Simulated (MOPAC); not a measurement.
# Run report: VH₁₀O₅F (charge +1), geometry relaxation (part 1 of 2)

The run: geometry relaxation of VH₁₀O₅F, charge +1, multiplicity 4. Method and program: PM6-D3H4, unrestricted, dispersion D3H4 (MOPAC 23.2.5).

The geometry comes from this level: GFN2-xTB.

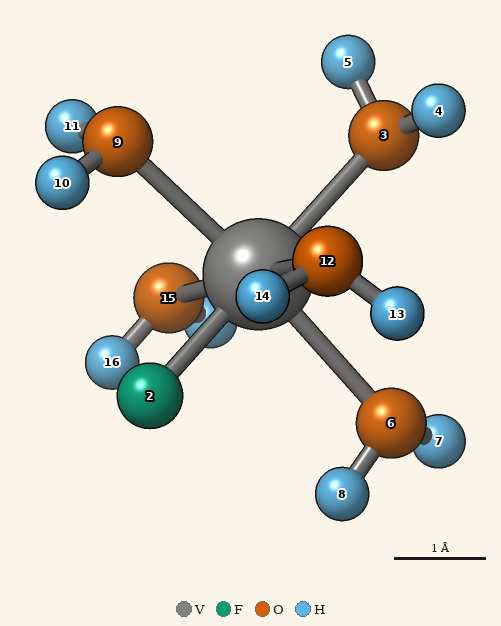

The structure as given in the input (ball-and-stick view, seen at a tilt; atoms are numbered from 1 in the order of the input). Sticks mark near contacts. Bond lengths as drawn: F–V 1.87 Å, H–O 0.96 to 0.97 Å and O–V 2.15 to 2.21 Å.

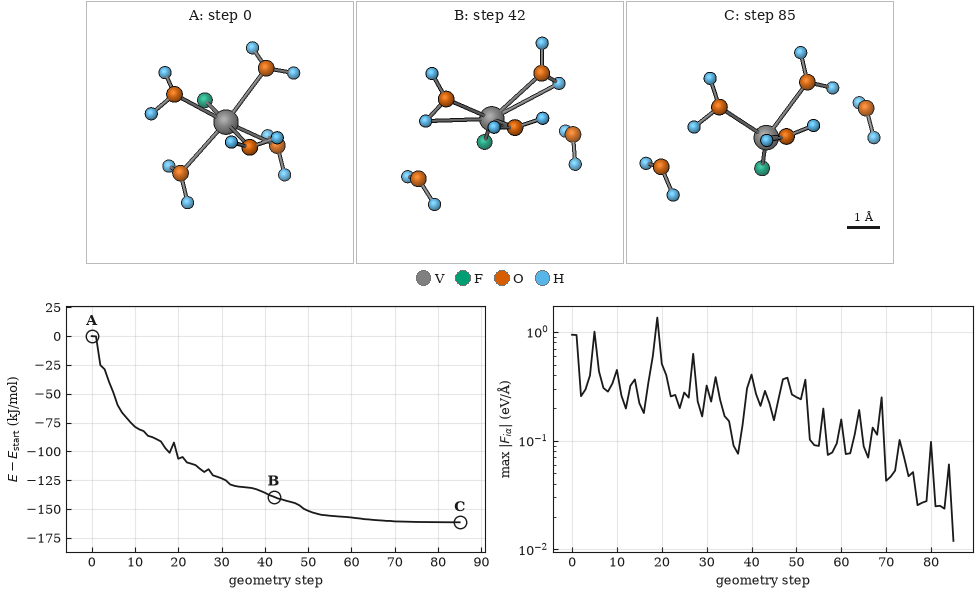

Frames of the relaxation (ball-and-stick view, seen at an oblique angle) above the curves, on which the letters mark them (steps are counted from 0).

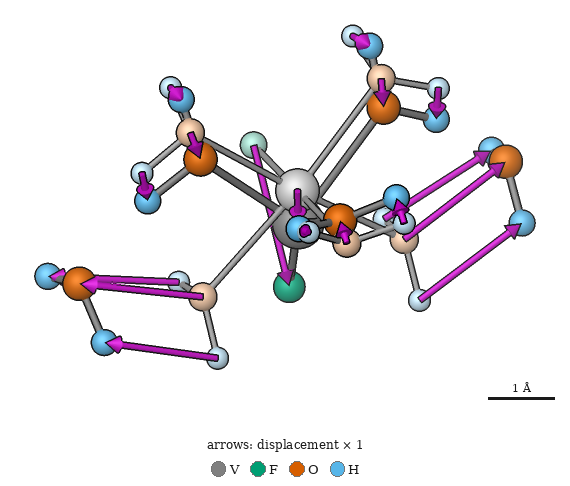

Start (faint) and end (solid) with the displacements as pink arrows, at true length (ball-and-stick view, seen at an oblique angle). The two geometries are laid on each other by the best rigid fit. The largest move after the best rigid fit is that of F2, 2.24 Å. Largest moves by element: F 2.24 Å, H 2.11 Å, O 2.01 Å, V 0.67 Å. Among the contacts that change: V1–O6 2.200 → 3.555 Å, V1–O15 2.207 → 3.544 Å, V1–F2 1.874 → 1.671 Å, V1–O12 2.146 → 2.267 Å. Bonds break: V1–O15 (2.21 → 3.54 Å), V1–O6 (2.20 → 3.56 Å). Among the angles that change: F2–V1–O9 89.2° → 134.1°, F2–V1–O12 90.0° → 134.2°, F2–V1–O3 179.6° → 143.7°. Over 85 geometry steps the energy falls by 161.5 kJ/mol. The largest force component goes from 0.94 to 0.012 eV/Å. (Atoms are counted from 1 in the order of the input.)

The input that produced these results follows, with the program's output.

**The input (input.mop)**
```
PM6-D3H4 CHARGE=1 UHF QUARTET LBFGS CYCLES=200 GNORM=1 AUX(PRECISION=9) THREADS=1
job FH10O5V

V  -0.03934 1  0.03971 1  0.07037 1
F   0.04399 1 -0.03496 1  1.94119 1
O  -0.12452 1  0.13649 1 -2.07539 1
H  -0.04092 1  1.03536 1 -2.41545 1
H  -0.91344 1 -0.23523 1 -2.48612 1
O   2.14844 1  0.24388 1  0.17643 1
H   2.77392 1 -0.32039 1 -0.29472 1
H   2.32081 1  0.14565 1  1.12558 1
O  -2.17853 1 -0.08482 1  0.18913 1
H  -2.35690 1  0.20036 1  1.09770 1
H  -2.49725 1 -0.99667 1  0.12766 1
O   0.02441 1  2.18305 1  0.15392 1
H   0.93193 1  2.51265 1  0.08616 1
H  -0.25917 1  2.36800 1  1.06170 1
O  -0.17547 1 -2.15718 1  0.22652 1
H  -0.11122 1 -2.26476 1  1.18825 1
H   0.45326 1 -2.77115 1 -0.17292 1
```

**File mol.xyz**
```
17
job FH10O5V
V     -0.039340     0.039710     0.070370
F      0.043990    -0.034960     1.941190
O     -0.124520     0.136490    -2.075390
H     -0.040920     1.035360    -2.415450
H     -0.913440    -0.235230    -2.486120
O      2.148440     0.243880     0.176430
H      2.773920    -0.320390    -0.294720
H      2.320810     0.145650     1.125580
O     -2.178530    -0.084820     0.189130
H     -2.356900     0.200360     1.097700
H     -2.497250    -0.996670     0.127660
O      0.024410     2.183050     0.153920
H      0.931930     2.512650     0.086160
H     -0.259170     2.368000     1.061700
O     -0.175470    -2.157180     0.226520
H     -0.111220    -2.264760     1.188250
H      0.453260    -2.771150    -0.172920
```

Run as:
```bash
obabel mol.xyz -omop -xk "PM6-D3H4 CHARGE=1 UHF QUARTET LBFGS CYCLES=200 GNORM=1 AUX(PRECISION=9) THREADS=1" -O input.mop
mopac input.mop
```

**The program's output**
```
MOPAC v23.2.5
PM6-D3H4 CALCULATION RESULTS

 *  PM6-D3H4   - CORRECT DISPERSION AND HYDROGEN BOND TERMS USING THE D3H4 METHOD
 *  QUARTET    - SPIN STATE DEFINED AS A QUARTET
 *  UHF        - UNRESTRICTED HARTREE-FOCK CALCULATION
 *
 *
 *
 *                 CHARGE ON SYSTEM = +1
 *
 *
 *
 *  LBFGS      - USE THE LBFGS GEOMETRY OPTIMIZER
 *  THREADS=1  - MULTI-THREADING NOT USED
 *  CYCLES=    - DO A MAXIMUM OF 200 STEPS
 *  GNORM      - EXIT WHEN GRADIENT NORM DROPS BELOW 1.000
 *  AUX        - OUTPUT AUXILIARY INFORMATION
PM6-D3H4 CHARGE=1 UHF QUARTET LBFGS CYCLES=200 GNORM=1 AUX(PRECISION=9) THREADS=1
 job FH10O5V

   ATOM   CHEMICAL          X               Y               Z
  NUMBER   SYMBOL      (ANGSTROMS)     (ANGSTROMS)     (ANGSTROMS)

     1       V         -0.03934000  *   0.03971000  *   0.07037000  *
     2       F          0.04399000  *  -0.03496000  *   1.94119000  *
     3       O         -0.12452000  *   0.13649000  *  -2.07539000  *
     4       H         -0.04092000  *   1.03536000  *  -2.41545000  *
     5       H         -0.91344000  *  -0.23523000  *  -2.48612000  *
     6       O          2.14844000  *   0.24388000  *   0.17643000  *
     7       H          2.77392000  *  -0.32039000  *  -0.29472000  *
     8       H          2.32081000  *   0.14565000  *   1.12558000  *
     9       O         -2.17853000  *  -0.08482000  *   0.18913000  *
    10       H         -2.35690000  *   0.20036000  *   1.09770000  *
    11       H         -2.49725000  *  -0.99667000  *   0.12766000  *
    12       O          0.02441000  *   2.18305000  *   0.15392000  *
    13       H          0.93193000  *   2.51265000  *   0.08616000  *
    14       H         -0.25917000  *   2.36800000  *   1.06170000  *
    15       O         -0.17547000  *  -2.15718000  *   0.22652000  *
    16       H         -0.11122000  *  -2.26476000  *   1.18825000  *
    17       H          0.45326000  *  -2.77115000  *  -0.17292000  *

          CARTESIAN COORDINATES

    NO.       ATOM           X           Y           Z

     1         V         -0.0393      0.0397      0.0704
     2         F          0.0440     -0.0350      1.9412
     3         O         -0.1245      0.1365     -2.0754
     4         H         -0.0409      1.0354     -2.4154
     5         H         -0.9134     -0.2352     -2.4861
     6         O          2.1484      0.2439      0.1764
     7         H          2.7739     -0.3204     -0.2947
     8         H          2.3208      0.1457      1.1256
     9         O         -2.1785     -0.0848      0.1891
    10         H         -2.3569      0.2004      1.0977
    11         H         -2.4973     -0.9967      0.1277
    12         O          0.0244      2.1831      0.1539
    13         H          0.9319      2.5126      0.0862
    14         H         -0.2592      2.3680      1.0617
    15         O         -0.1755     -2.1572      0.2265
    16         H         -0.1112     -2.2648      1.1883
    17         H          0.4533     -2.7712     -0.1729

           Empirical Formula: H10 O5 V F  =    17 atoms

      MOLECULAR POINT GROUP   :   C1

 QUARTET STATE CALCULATION

          UHF CALCULATION, NO. OF ALPHA ELECTRONS =   27
                           NO. OF BETA  ELECTRONS =   24

          Geometry optimization using L-BFGS
 CYCLE:     1 TIME:   0.035 TIME LEFT:  2.00D  GRAD.:    71.404 HEAT: -146.2809
 CYCLE:     2 TIME:   0.008 TIME LEFT:  2.00D  GRAD.:    71.015 HEAT: -146.3318
 CYCLE:     3 TIME:   0.008 TIME LEFT:  2.00D  GRAD.:    20.633 HEAT: -152.2878
 CYCLE:     4 TIME:   0.012 TIME LEFT:  2.00D  GRAD.:    20.712 HEAT: -153.1669
 CYCLE:     5 TIME:   0.012 TIME LEFT:  2.00D  GRAD.:    31.506 HEAT: -155.7384
 CYCLE:     6 TIME:   0.016 TIME LEFT:  2.00D  GRAD.:    60.419 HEAT: -157.9564
 CYCLE:     7 TIME:   0.012 TIME LEFT:  2.00D  GRAD.:    31.014 HEAT: -160.5886
 CYCLE:     8 TIME:   0.008 TIME LEFT:  2.00D  GRAD.:    21.949 HEAT: -162.1071
 CYCLE:     9 TIME:   0.012 TIME LEFT:  2.00D  GRAD.:    23.079 HEAT: -163.1534
 CYCLE:    10 TIME:   0.012 TIME LEFT:  2.00D  GRAD.:    21.970 HEAT: -164.1800
 CYCLE:    11 TIME:   0.008 TIME LEFT:  2.00D  GRAD.:    22.294 HEAT: -165.0756
 CYCLE:    12 TIME:   0.008 TIME LEFT:  2.00D  GRAD.:    15.625 HEAT: -165.6138
 CYCLE:    13 TIME:   0.008 TIME LEFT:  2.00D  GRAD.:    13.751 HEAT: -165.9618
 CYCLE:    14 TIME:   0.012 TIME LEFT:  2.00D  GRAD.:    23.032 HEAT: -166.9482
 CYCLE:    15 TIME:   0.008 TIME LEFT:  2.00D  GRAD.:    28.886 HEAT: -167.2124
 CYCLE:    16 TIME:   0.008 TIME LEFT:  2.00D  GRAD.:    14.491 HEAT: -167.6404
 CYCLE:    17 TIME:   0.008 TIME LEFT:  2.00D  GRAD.:    11.617 HEAT: -168.1177
 CYCLE:    18 TIME:   0.012 TIME LEFT:  2.00D  GRAD.:    24.521 HEAT: -169.4866
 CYCLE:    19 TIME:   0.012 TIME LEFT:  2.00D  GRAD.:    34.832 HEAT: -170.4671
 CYCLE:    20 TIME:   0.012 TIME LEFT:  2.00D  GRAD.:    79.113 HEAT: -168.3294
 CYCLE:    21 TIME:   0.008 TIME LEFT:  2.00D  GRAD.:    26.480 HEAT: -171.7021
 CYCLE:    22 TIME:   0.012 TIME LEFT:  2.00D  GRAD.:    21.688 HEAT: -171.3350
 CYCLE:    23 TIME:   0.008 TIME LEFT:  2.00D  GRAD.:    18.345 HEAT: -172.4595
 CYCLE:    24 TIME:   0.008 TIME LEFT:  2.00D  GRAD.:    17.789 HEAT: -172.7238
 CYCLE:    25 TIME:   0.008 TIME LEFT:  2.00D  GRAD.:    12.613 HEAT: -173.0183
 CYCLE:    26 TIME:   0.012 TIME LEFT:  2.00D  GRAD.:    16.192 HEAT: -173.7849
 CYCLE:    27 TIME:   0.008 TIME LEFT:  2.00D  GRAD.:    15.067 HEAT: -174.4457
 CYCLE:    28 TIME:   0.008 TIME LEFT:  2.00D  GRAD.:    51.581 HEAT: -173.8650
 CYCLE:    29 TIME:   0.012 TIME LEFT:  2.00D  GRAD.:    12.707 HEAT: -175.1299
 CYCLE:    30 TIME:   0.008 TIME LEFT:  2.00D  GRAD.:     8.745 HEAT: -175.4342
 CYCLE:    31 TIME:   0.012 TIME LEFT:  2.00D  GRAD.:    20.021 HEAT: -175.7565
 CYCLE:    32 TIME:   0.008 TIME LEFT:  2.00D  GRAD.:    15.783 HEAT: -176.1849
 CYCLE:    33 TIME:   0.012 TIME LEFT:  2.00D  GRAD.:    16.744 HEAT: -177.0318
 CYCLE:    34 TIME:   0.008 TIME LEFT:  2.00D  GRAD.:    13.522 HEAT: -177.3160
 CYCLE:    35 TIME:   0.008 TIME LEFT:  2.00D  GRAD.:     9.029 HEAT: -177.4832
 CYCLE:    36 TIME:   0.008 TIME LEFT:  2.00D  GRAD.:    10.388 HEAT: -177.5622
 CYCLE:    37 TIME:   0.008 TIME LEFT:  2.00D  GRAD.:     6.684 HEAT: -177.6624
 CYCLE:    38 TIME:   0.008 TIME LEFT:  2.00D  GRAD.:     6.088 HEAT: -177.7655
 CYCLE:    39 TIME:   0.008 TIME LEFT:  2.00D  GRAD.:    10.387 HEAT: -178.0124
 CYCLE:    40 TIME:   0.008 TIME LEFT:  2.00D  GRAD.:    15.153 HEAT: -178.3619
 CYCLE:    41 TIME:   0.012 TIME LEFT:  2.00D  GRAD.:    19.883 HEAT: -178.7423
 CYCLE:    42 TIME:   0.008 TIME LEFT:  2.00D  GRAD.:    16.054 HEAT: -179.2217
 CYCLE:    43 TIME:   0.008 TIME LEFT:  2.00D  GRAD.:    13.605 HEAT: -179.5407
 CYCLE:    44 TIME:   0.008 TIME LEFT:  2.00D  GRAD.:    15.819 HEAT: -179.9245
 CYCLE:    45 TIME:   0.008 TIME LEFT:  2.00D  GRAD.:    12.804 HEAT: -180.1474
 CYCLE:    46 TIME:   0.008 TIME LEFT:  2.00D  GRAD.:     9.767 HEAT: -180.4236
 CYCLE:    47 TIME:   0.008 TIME LEFT:  2.00D  GRAD.:    13.870 HEAT: -180.6505
 CYCLE:    48 TIME:   0.008 TIME LEFT:  2.00D  GRAD.:    24.677 HEAT: -180.9027
 CYCLE:    49 TIME:   0.008 TIME LEFT:  2.00D  GRAD.:    19.514 HEAT: -181.3634
 CYCLE:    50 TIME:   0.008 TIME LEFT:  2.00D  GRAD.:    14.828 HEAT: -182.0771
 CYCLE:    51 TIME:   0.008 TIME LEFT:  2.00D  GRAD.:    12.705 HEAT: -182.4903
 CYCLE:    52 TIME:   0.008 TIME LEFT:  2.00D  GRAD.:    13.015 HEAT: -182.8339
 CYCLE:    53 TIME:   0.012 TIME LEFT:  2.00D  GRAD.:    19.159 HEAT: -183.0808
 CYCLE:    54 TIME:   0.008 TIME LEFT:  2.00D  GRAD.:     8.106 HEAT: -183.3175
 CYCLE:    55 TIME:   0.004 TIME LEFT:  2.00D  GRAD.:     6.338 HEAT: -183.4032
 CYCLE:    56 TIME:   0.008 TIME LEFT:  2.00D  GRAD.:     5.642 HEAT: -183.5122
 CYCLE:    57 TIME:   0.008 TIME LEFT:  2.00D  GRAD.:     9.937 HEAT: -183.5802
 CYCLE:    58 TIME:   0.008 TIME LEFT:  2.00D  GRAD.:     4.750 HEAT: -183.6606
 CYCLE:    59 TIME:   0.012 TIME LEFT:  2.00D  GRAD.:     4.669 HEAT: -183.7215
 CYCLE:    60 TIME:   0.008 TIME LEFT:  2.00D  GRAD.:     5.283 HEAT: -183.7843
 CYCLE:    61 TIME:   0.008 TIME LEFT:  2.00D  GRAD.:     9.992 HEAT: -183.8758
 CYCLE:    62 TIME:   0.008 TIME LEFT:  2.00D  GRAD.:     5.412 HEAT: -183.9932
 CYCLE:    63 TIME:   0.008 TIME LEFT:  2.00D  GRAD.:     5.176 HEAT: -184.0835
 CYCLE:    64 TIME:   0.008 TIME LEFT:  2.00D  GRAD.:     7.775 HEAT: -184.2245
 CYCLE:    65 TIME:   0.008 TIME LEFT:  2.00D  GRAD.:    12.957 HEAT: -184.2751
 CYCLE:    66 TIME:   0.008 TIME LEFT:  2.00D  GRAD.:     5.682 HEAT: -184.3728
 CYCLE:    67 TIME:   0.008 TIME LEFT:  2.00D  GRAD.:     4.281 HEAT: -184.4409
 CYCLE:    68 TIME:   0.008 TIME LEFT:  2.00D  GRAD.:     6.094 HEAT: -184.4944
 CYCLE:    69 TIME:   0.008 TIME LEFT:  2.00D  GRAD.:     6.428 HEAT: -184.5759
 CYCLE:    70 TIME:   0.008 TIME LEFT:  2.00D  GRAD.:    13.326 HEAT: -184.5934
 CYCLE:    71 TIME:   0.008 TIME LEFT:  2.00D  GRAD.:     3.175 HEAT: -184.6869
 CYCLE:    72 TIME:   0.008 TIME LEFT:  2.00D  GRAD.:     2.527 HEAT: -184.7034
 CYCLE:    73 TIME:   0.008 TIME LEFT:  2.00D  GRAD.:     3.764 HEAT: -184.7281
 CYCLE:    74 TIME:   0.008 TIME LEFT:  2.00D  GRAD.:     4.904 HEAT: -184.7492
 CYCLE:    75 TIME:   0.004 TIME LEFT:  2.00D  GRAD.:     3.455 HEAT: -184.7742
 CYCLE:    76 TIME:   0.012 TIME LEFT:  2.00D  GRAD.:     3.246 HEAT: -184.8014
 CYCLE:    77 TIME:   0.008 TIME LEFT:  2.00D  GRAD.:     3.345 HEAT: -184.8106
 CYCLE:    78 TIME:   0.004 TIME LEFT:  2.00D  GRAD.:     1.906 HEAT: -184.8183
 CYCLE:    79 TIME:   0.008 TIME LEFT:  2.00D  GRAD.:     1.541 HEAT: -184.8288
 CYCLE:    80 TIME:   0.008 TIME LEFT:  2.00D  GRAD.:     1.720 HEAT: -184.8358
 CYCLE:    81 TIME:   0.012 TIME LEFT:  2.00D  GRAD.:     4.766 HEAT: -184.8410
 CYCLE:    82 TIME:   0.008 TIME LEFT:  2.00D  GRAD.:     1.566 HEAT: -184.8535
 CYCLE:    83 TIME:   0.008 TIME LEFT:  2.00D  GRAD.:     1.304 HEAT: -184.8578
 CYCLE:    84 TIME:   0.008 TIME LEFT:  2.00D  GRAD.:     1.378 HEAT: -184.8648
 CYCLE:    85 TIME:   0.008 TIME LEFT:  2.00D  GRAD.:     2.624 HEAT: -184.8664
 CYCLE:    86 TIME:   0.008 TIME LEFT:  2.00D  GRAD.:     0.822 HEAT: -184.8702

 -------------------------------------------------------------------------------
 PM6-D3H4 CHARGE=1 UHF QUARTET LBFGS CYCLES=200 GNORM=1 AUX(PRECISION=9) THREADS=1
 job FH10O5V

     HERBERTS TEST WAS SATISFIED IN BFGS
     SCF FIELD WAS ACHIEVED

                              PM6-D3H4 CALCULATION

          FINAL HEAT OF FORMATION =       -184.87022 KCAL/MOL =    -773.49699 KJ/MOL

          COSMO AREA              =        175.42 SQUARE ANGSTROMS
          COSMO VOLUME            =        169.01 CUBIC ANGSTROMS

          GRADIENT NORM           =          0.82236          =       0.19945 PER ATOM
          IONIZATION POTENTIAL    =         11.125542 EV
          ALPHA SOMO LUMO (EV)    =        -11.126 -2.697
          BETA  SOMO LUMO (EV)    =        -15.527 -3.590
          NO. OF ALPHA ELECTRONS  =         27
          NO. OF BETA  ELECTRONS  =         24
          MOLECULAR WEIGHT        =        160.0159         POINT GROUP:  Cs

          MOLECULAR DIMENSIONS (Angstroms)

            Atom       Atom       Distance
            H    17    H     8     7.37449
            H    16    H     4     4.63674
            H     7    H    10     4.05347

          SCF CALCULATIONS        =         87

          WALL-CLOCK TIME         =      0.789 SECONDS
          COMPUTATION TIME        =      0.786 SECONDS

   ATOM   CHEMICAL          X               Y               Z
  NUMBER   SYMBOL      (ANGSTROMS)     (ANGSTROMS)     (ANGSTROMS)
```
